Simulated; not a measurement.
Band-structure calculation, with input and output: Ga5As3P2

System: Ga5As3P2 (I-4m2, 10 atoms in the cell).
Method: DFT PBE, scalar-relativistic, plane waves, PAW, no spin polarisation.

The structure was made by a generator, so it may or may not be a known phase. Figures and captions count atoms from 1; the log counts them from 0 in places.

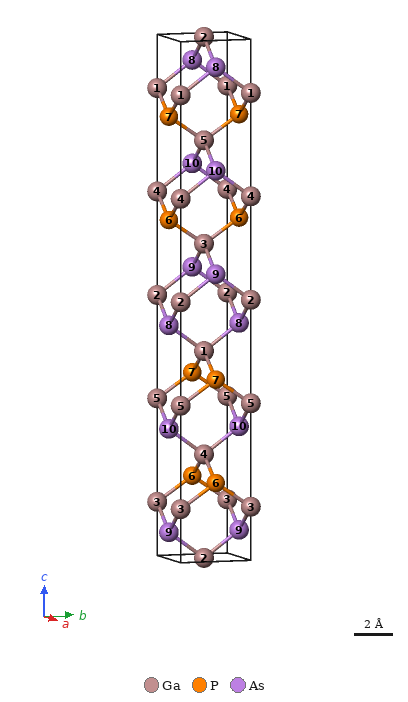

The input geometry (ball-and-stick view of the cell 2 times as large as that of the calculation, set on its symmetry axes, seen slightly off an axis; atoms are numbered from 1 in the order of the input). An atom can appear more than once, as a periodic image. Near neighbours in the periodic cell (some may lie outside the picture): Ga has 2 As at 2.47 Å and 2 P at 2.41 Å; Ga has 4 As at 2.47 Å; P has 4 Ga at 2.41 Å; As has 4 Ga at 2.47 Å.

## Results in brief

```json
{"quantity": "outcome", "value": "converged"}
{"quantity": "space group (tolerance 0.01 Å)", "value": "I-4m2 (119)"}
{"quantity": "electrons treated", "value": "120"}
{"quantity": "free energy", "value": "−34998.6154 eV"}
{"quantity": "Fermi energy", "value": "7.625 eV"}
{"quantity": "gap on the k-point mesh", "value": "0.67 eV"}
{"quantity": "gap on the band path", "value": "0.67 eV"}
{"quantity": "pressure", "value": "0.00 GPa"}
{"quantity": "largest force (length of the vector)", "value": "0.001 eV/Å"}
{"quantity": "hardware", "value": "4 threads of Intel Xeon @ 2.50GHz (Skylake/Cascade Lake), 189 GiB of memory available, shared host"}
{"quantity": "wall time", "value": "6.5 min (CPU time 26 min)"}
{"quantity": "peak memory", "value": "3.3 GiB"}
```

## Input
```yaml
crystal:
  lattice:
    - [-1.9956305441, 1.9956305441, 14.1369799429]
    - [1.9956305441, -1.9956305441, 14.1369799429]
    - [1.9956305441, 1.9956305441, -14.1369799429]
  atoms:
    - { symbol: Ga, position: [0.8970419302, 0.8970419302, 0.0] }
    - { symbol: Ga, position: [0.5, 0.5, 0.0] }
    - { symbol: Ga, position: [0.1029580698, 0.1029580698, 0.0] }
    - { symbol: Ga, position: [0.6985892662, 0.6985892662, 0.0] }
    - { symbol: Ga, position: [0.3014107338, 0.3014107338, 0.0] }
    - { symbol: P, position: [0.6507695311, 0.1507695311, 0.5] }
    - { symbol: P, position: [0.8492304689, 0.3492304689, 0.5] }
    - { symbol: As, position: [0.4485456991, 0.9485456991, 0.5] }
    - { symbol: As, position: [0.0514543009, 0.5514543009, 0.5] }
    - { symbol: As, position: [0.25, 0.75, 0.5] }
basis:
  ecutwfc: 420
kpoints:
  mp_grid: { grid: [10, 10, 10] }
  band_path:
    path:
      - [[0.0, 0.0, 0.0], [0.0, 0.0, 0.5], [0.25, 0.25, 0.25], [0.0, 0.5, 0.0], [0.0, 0.0, 0.0], [0.5, 0.5, -0.5], [0.25498181, 0.74501819, -0.25498181]]
      - [[-0.25498181, 0.25498181, 0.25498181], [0.0, 0.0, 0.0]]
      - [[0.0, 0.0, 0.5], [-0.00996362, 0.00996362, 0.5]]
      - [[0.5, 0.5, -0.00996362], [0.5, 0.5, -0.5]]
    npoints: 14
hamiltonian:
  xc: pbe
scf:
  occupations: { method: gaussian, width: 0.02 }
  n_extra_bands: 25
output:
  forces: true
  stress: true
  eigenvalues: true
  populations: true
  dos: { projected: true, de: 0.02, nscf_kmesh: { grid: [15, 15, 15] } }
  bader: true
```

Run as:
```bash
dft run input.yaml --threads 4 --pin off --max-ram 8192MiB --backend cpu --events-out ev --progress --plain --runs-dir out
```

## What the program printed
```
basis.fft_grid_basis auto: the FFT boxes are laid along the combinations [[1, 0, 1], [0, 1, 1], [0, 0, 1]] of the cell's own vectors, 3.991, 3.991 and 14.416 Å long. The dense box has 27×27×100 points. Along the cell's own vectors, as sized, it would have 100×100×100, 13.72 times as many. Of the 8 symmetry operations that the crystal satisfies within crystal.symmetry.tolerance (time reversal apart; of a slab, those that keep its plane) the dense box along the cell's own vectors carries 8, and the one as laid loses 6 of those. basis.fft_grid_basis: typed keeps the cell's own vectors: state it where this run's energies or levels are differenced outside the engine with another run's, or held beside a run that keeps those vectors.
scf.n_extra_bands = 25 over 60 filled bands (N_el = 120.0): the run solves 85 bands
Engine: dft, x86_64-unknown-linux-gnu
Pseudopotentials: kind: paw
Pseudopotential: Ga, paw, valence charge 13, recommended cutoff 420 eV (normal), Ga.paw
Pseudopotential: P, paw, valence charge 5, recommended cutoff 420 eV (normal), P.paw
Pseudopotential: As, paw, valence charge 15, recommended cutoff 420 eV (normal), As.paw
Functional definition: PBE
  parameter kappa = 0.804
  parameter beta = 0.06672455060314922
  exchange = pbe_x(kappa = kappa, mu = beta*pi^2/3)
  correlation = pbe_c(beta = beta)
Crystal: 10 atoms, lattice volume = 225.204 Å³
Basis set: ecut = 420 eV, 4435 PW (Γ), FFT grids on a1+a3, a2+a3, a3, exchange–correlation on 54×54×200 points (8 copies of the dense FFT grid, shifted against one another)
Bands: 85, of which v1, the nominal top of the filled ones, is band 60 counted from 1 (59 counted from 0)
Symmetry: 8 space group operations
Space group: I-4m2 (ITA 119), of the structure as read, at distance tolerance 6.1e-5 Å
k-points: 102 of 1000 (time reversal used)
Non-local potential: Ga, projectors of the file, l = 0: 2, l = 1: 2, l = 2: 3, l = 3: 1
Non-local potential: P, projectors of the file, l = 0: 2, l = 1: 2, l = 2: 2
Non-local potential: As, projectors of the file, l = 0: 2, l = 1: 2, l = 2: 3, l = 3: 1
PAW form: soft (Blöchl's): semilocal exchange-correlation on the pseudo side does not see the compensation charge
PAW one-centre angular grid: Ga, 590 points (default); XC on 64 Gauss nodes
PAW one-centre angular grid: P, 110 points (default); XC on 64 Gauss nodes
PAW one-centre angular grid: As, 590 points (default); XC on 64 Gauss nodes
Initial density: superposition of atomic densities (neutral atoms: chi_scale 0, normalization atom), corrected by the library's trained network
Initial wavefunctions: pseudopotential atomic-orbital guess
Functional: x = pbe(κ = 0.804, μ = 0.2195149727645171), c = pbe(β = 0.06672455060314922)
SCF iter   1: F=—  HF=-34998.621788 eV  |F-HF|=—  |Δ(HF+E_count)|=         —  Δρ=1.74e-3  dr2=1.16e-2  ethr=1.77e-3  ⟨swp⟩=6.7  Hψ=36060  notcnv=0  defer=144
preconditioner: auto → Resta (q_TF=auto, 2.457 Å⁻¹)  ε∞=3.1  [insulator: Δε(μ)=0.662 eV  Ē_g=16.145 eV  σ=0.020 eV  W_gap=1.00  n_scr=62 (ndim 8)  ℏωp=23.5 eV  f_vac=0.060  D(μ)=0.00/eV (n_scr^D=0)  ε∞_Penn≈3.1]
SCF iter   2: F=—  HF=-34998.615291 eV  |F-HF|=—  |Δ(HF+E_count)|=   6.50e-3  Δρ=1.00e-3  dr2=2.84e-3  ethr=9.63e-6  ⟨swp⟩=2.3  Hψ=15275  notcnv=0  defer=1961
SCF iter   3: F=—  HF=-34998.615078 eV  |F-HF|=—  |Δ(HF+E_count)|=   2.13e-4  Δρ=4.39e-4  dr2=7.37e-4  ethr=2.36e-6  ⟨swp⟩=2.0  Hψ=11291  notcnv=0  defer=1961
SCF iter   4: F=—  HF=-34998.615219 eV  |F-HF|=—  |Δ(HF+E_count)|=   1.41e-4  Δρ=1.72e-4  dr2=9.30e-5  ethr=6.14e-7  ⟨swp⟩=2.0  Hψ=8818  notcnv=0  defer=1961
SCF iter   5: F=—  HF=-34998.615395 eV  |F-HF|=—  |Δ(HF+E_count)|=   1.76e-4  Δρ=4.15e-5  dr2=4.83e-6  ethr=7.75e-8  ⟨swp⟩=2.0  Hψ=11299  notcnv=0  defer=1961
SCF iter   6: F=—  HF=-34998.615402 eV  |F-HF|=—  |Δ(HF+E_count)|=   7.44e-6  Δρ=1.35e-5  dr2=2.70e-6  ethr=4.03e-9  ⟨swp⟩=2.9  Hψ=13262  notcnv=0  defer=1961
SCF iter   7: F=—  HF=-34998.615402 eV  |F-HF|=—  |Δ(HF+E_count)|=   6.65e-8  Δρ=6.45e-6  dr2=2.78e-7  ethr=2.25e-9  ⟨swp⟩=2.0  Hψ=12829  notcnv=0  defer=1961
SCF iter   8: F=-34998.615402 eV  HF=-34998.615402 eV  |F-HF|=1.66e-9  |Δ(HF+E_count)|=   1.69e-7  Δρ=1.92e-6  dr2=1.12e-8  ethr=8.33e-11  ⟨swp⟩=11.1  Hψ=46569  notcnv=0
SCF 1 converged in 8 iterations: F = -34998.615402 eV  dr2 = 1.12e-8
  greatest PAW one-centre occupation: 0.999 electrons in one spin orbital (limit 2), on the As atom at site 8 (counted from 0), in its partial waves of l = 2
NSCF: frozen V_eff on 130 k-points
NSCF: frozen V_eff on 288 k-points
SCF converged after 8 iterations
Free energy (F): -34998.615402 eV
Harris-Foulkes:  -34998.615402 eV  (|F-HF|=1.66e-9)
Internal energy: -34998.615402 eV  (E = F + TS)
E sigma→0 (E₀):  -34998.615402 eV
Fermi energy:    7.625178 eV
--- Per-component energies (eV) ---
  E_band       = -1110.478685
  E_kinetic    = 1025.109327
  E_local      = -17039.784230  (includes V_loc(G=0)·N_el)
  E_nonlocal   = 180.260861
  E_hartree    = 8374.539146
  E_xc         = -704.002985
  E_vxc        = -646.582641  (∫ρ·V_xc dr)
  E_paw        = -16590.489590  (= ΣΔE_a)
  E_vpaw       = -1378.558214  (= ΣTr[D̂ρ^β])
  E_aug_tail   = -0.000522  (compensation charges beyond the density's cutoff)
  E_ewald      = -10244.247409
  E_smearing   = -0.000000  (= −TS)
  E_closure    = 0.000000  (closes the sum)
  Σ components = -34998.615402   (vs F -34998.615402, Δ=0.00e0)
--- Forces (eV/Å), atoms counted from 1 ---
  atom   1  Ga    -0.00000000     0.00000000    -0.00014141
  atom   2  Ga    -0.00000000     0.00000000    -0.00000000
  atom   3  Ga    -0.00000000     0.00000000     0.00014141
  atom   4  Ga    -0.00000000     0.00000000    -0.00011679
  atom   5  Ga    -0.00000000     0.00000000     0.00011679
  atom   6  P      0.00000000     0.00000000     0.00004002
  atom   7  P      0.00000000     0.00000000    -0.00004002
  atom   8  As     0.00000000     0.00000000     0.00066793
  atom   9  As     0.00000000     0.00000000    -0.00066793
  atom  10  As     0.00000000     0.00000000    -0.00000000
  max |Σ_I F_I| component: 3.12e-17 eV/Å
--- Stress (GPa, compression-positive) ---
        0.023435       0.000000      -0.000000
        0.000000       0.023435       0.000000
       -0.000000       0.000000      -0.044589
  P = ⅓ Tr σ = 0.0008 GPa (0.008 kbar)
--- Band table (eV; the first three rows and the last of 102) ---
  k-point 0: bands = ["-27.6967", "-27.6967", "-27.6952", "-27.6952", "-27.6937", "-27.6934", "-27.6890", "-27.6889", "-27.6875", "-27.6875", "-27.6844", "-27.6843", "-27.6839", "-27.6807", "-27.6751", "-7.4661", "-7.4553", "-7.4119", "-7.4019", "-7.3728", "-7.3728", "-7.3630", "-7.3608", "-7.3608", "-7.3453", "-7.3453", "-7.3305", "-7.3305", "-7.3217", "-7.3168", "-7.3045", "-7.3045", "-7.3044", "-7.3011", "-7.2961", "-7.2931", "-7.2852", "-7.2828", "-7.2678", "-7.2600", "-5.0954", "-4.5564", "-4.4361", "-3.0658", "-2.9569", "1.2630", "1.2648", "4.0815", "4.2251", "4.7735", "4.7735", "4.8922", "4.8922", "5.9417", "5.9417", "6.2148", "6.2148", "7.2407", "7.2909", "7.2909", "7.9590", "8.7692", "8.7975", "9.3049", "9.4102", "9.7307", "9.8748", "10.5954", "10.6628", "11.0505", "11.0505", "11.1175", "12.9481", "12.9481", "13.0552", "13.0552", "14.4826", "14.5969", "15.1540", "16.2161", "16.2161", "16.2760", "16.2760", "16.8897", "16.8937"]
  k-point 1: bands = ["-27.6967", "-27.6966", "-27.6953", "-27.6952", "-27.6935", "-27.6932", "-27.6890", "-27.6888", "-27.6875", "-27.6875", "-27.6843", "-27.6842", "-27.6840", "-27.6807", "-27.6751", "-7.4624", "-7.4519", "-7.4142", "-7.4048", "-7.3835", "-7.3688", "-7.3642", "-7.3606", "-7.3553", "-7.3478", "-7.3465", "-7.3362", "-7.3319", "-7.3178", "-7.3150", "-7.3087", "-7.3065", "-7.3022", "-7.3001", "-7.2964", "-7.2932", "-7.2866", "-7.2843", "-7.2661", "-7.2615", "-4.9415", "-4.4210", "-4.2994", "-3.0023", "-2.8948", "1.2224", "1.2229", "3.5541", "3.6202", "4.4180", "4.4650", "4.6996", "4.7945", "5.5029", "5.6906", "5.8584", "6.3401", "6.5325", "6.8225", "6.8639", "9.2664", "9.5109", "9.5424", "9.8855", "10.0272", "10.2131", "10.3329", "10.6182", "10.7667", "10.7732", "11.6564", "11.7297", "12.6921", "12.7432", "12.7717", "12.8993", "14.4064", "14.4373", "15.1267", "15.1858", "15.6797", "15.9525", "16.1995", "16.2496", "16.9989"]
  k-point 2: bands = ["-27.6970", "-27.6965", "-27.6956", "-27.6952", "-27.6929", "-27.6927", "-27.6887", "-27.6886", "-27.6876", "-27.6876", "-27.6844", "-27.6842", "-27.6836", "-27.6804", "-27.6753", "-7.4564", "-7.4465", "-7.4250", "-7.4173", "-7.4085", "-7.3598", "-7.3583", "-7.3562", "-7.3503", "-7.3457", "-7.3456", "-7.3436", "-7.3323", "-7.3151", "-7.3150", "-7.3083", "-7.3047", "-7.3032", "-7.2997", "-7.2939", "-7.2937", "-7.2912", "-7.2886", "-7.2658", "-7.2620", "-4.4973", "-4.0375", "-3.9110", "-2.8464", "-2.7453", "1.0880", "1.0991", "2.6329", "2.6534", "3.8106", "3.8221", "4.1398", "4.6165", "4.7021", "4.8271", "4.8931", "6.0340", "6.0618", "6.4667", "6.5806", "9.6563", "9.9520", "10.1395", "10.5529", "11.0203", "11.1741", "11.4444", "11.5307", "12.0353", "12.1841", "12.2629", "12.2843", "12.5084", "12.5764", "12.7874", "12.9951", "13.0504", "13.1566", "14.5271", "15.1104", "15.3824", "15.4329", "15.4521", "16.5172", "16.5709"]
  k-point 101: bands = ["-27.6967", "-27.6967", "-27.6952", "-27.6952", "-27.6937", "-27.6934", "-27.6890", "-27.6889", "-27.6875", "-27.6875", "-27.6844", "-27.6843", "-27.6839", "-27.6807", "-27.6751", "-7.4694", "-7.4448", "-7.4299", "-7.3856", "-7.3717", "-7.3717", "-7.3686", "-7.3636", "-7.3636", "-7.3411", "-7.3411", "-7.3333", "-7.3333", "-7.3224", "-7.3156", "-7.3059", "-7.3042", "-7.3042", "-7.3002", "-7.2960", "-7.2933", "-7.2849", "-7.2830", "-7.2678", "-7.2600", "-4.9581", "-4.9266", "-3.9061", "-3.6992", "-2.5768", "0.6480", "2.5456", "2.6248", "4.6764", "4.6764", "5.1337", "5.1337", "5.5256", "5.5256", "5.7887", "5.8535", "6.8121", "6.8121", "6.9315", "6.9315", "8.8477", "8.8897", "8.9452", "9.1988", "9.3242", "9.4083", "10.2388", "10.2773", "10.6723", "10.7506", "11.6407", "11.6407", "11.6769", "11.6769", "14.5449", "14.5449", "14.6662", "14.6662", "15.1547", "15.3901", "15.6752", "15.7211", "15.9454", "16.1058", "16.9315"]
--- Löwdin populations: 10 sites ---
  site symbol       q [e]
     0     Ga     12.9427
     1     Ga     12.9430
     2     Ga     12.9427
     3     Ga     12.9419
     4     Ga     12.9419
     5      P      5.0070
     6      P      5.0070
     7     As     15.0171
     8     As     15.0171
     9     As     15.0196
  spilling = 0.001832 (of n_electrons = 120.000000)
--- Bader charges: 10 sites ---
  site symbol  charge [e]  shift [e]
     0     Ga      0.7552     0.0004
     1     Ga      0.6812     0.0002
     2     Ga      0.7552     0.0004
     3     Ga      0.7566     0.0004
     4     Ga      0.7566     0.0004
     5      P     -0.8262     0.0006
     6      P     -0.8262     0.0006
     7     As     -0.6826     0.0002
     8     As     -0.6826     0.0002
     9     As     -0.6870     0.0002
  estimated error of the sums over rays = 5.1e-4 e
```

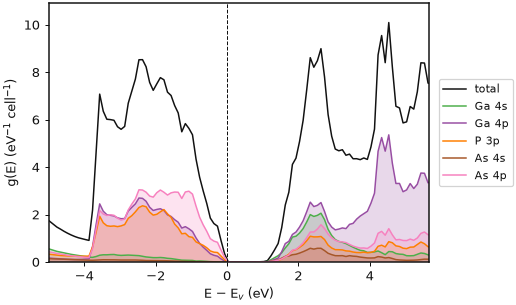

Density of states (projected on Löwdin-orthogonalised atomic shells), with energies from the valence-band top. There is a gap of 0.67 eV on the k-point mesh.

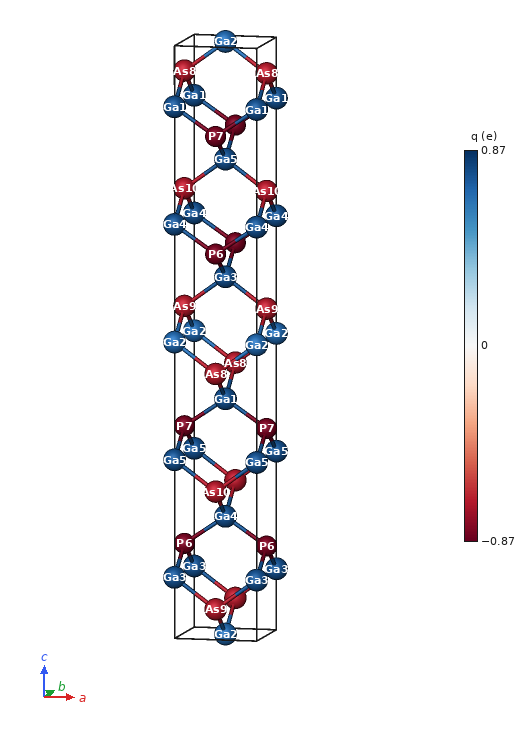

Bader charges, as the colour of each atom (ball-and-stick view of the cell 2 times as large as that of the calculation, set on its symmetry axes, seen slightly off an axis; atoms are numbered from 1 in the order of the input). By element: Ga +0.68 to +0.76, P −0.83 and As −0.69 to −0.68 e.
